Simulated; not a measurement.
# Structure: ScCl₃ bilayer

ScCl₃ bilayer; a = 6.354 Å in the plane. This is the relaxed structure, by PBE with D3(BJ) dispersion.

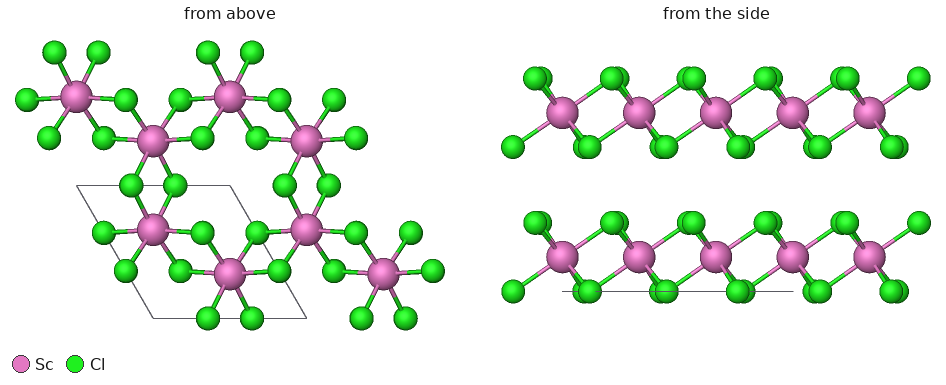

Two layers lie on one another. The gap between them, from the highest nuclei of one to the lowest of the next, measures 3.14 Å, and no bonds cross it. The closest atoms on its two sides are 3.64 Å apart. Around each Sc lie six Cl, at the corners of an octahedron, 2.49 Å away. Seen from above, the upper and lower neighbours of Sc show at different places, turned by about 60°, which tells the octahedron from a prism.

Run time: 2.6 min on 4 threads of Intel Xeon Platinum 8375C at 2.90GHz (Ice Lake), shared host (cell relaxation, PBE-D3(BJ), ScCl3, 16 atoms, k-mesh 6×6×1, cutoff 420 eV).
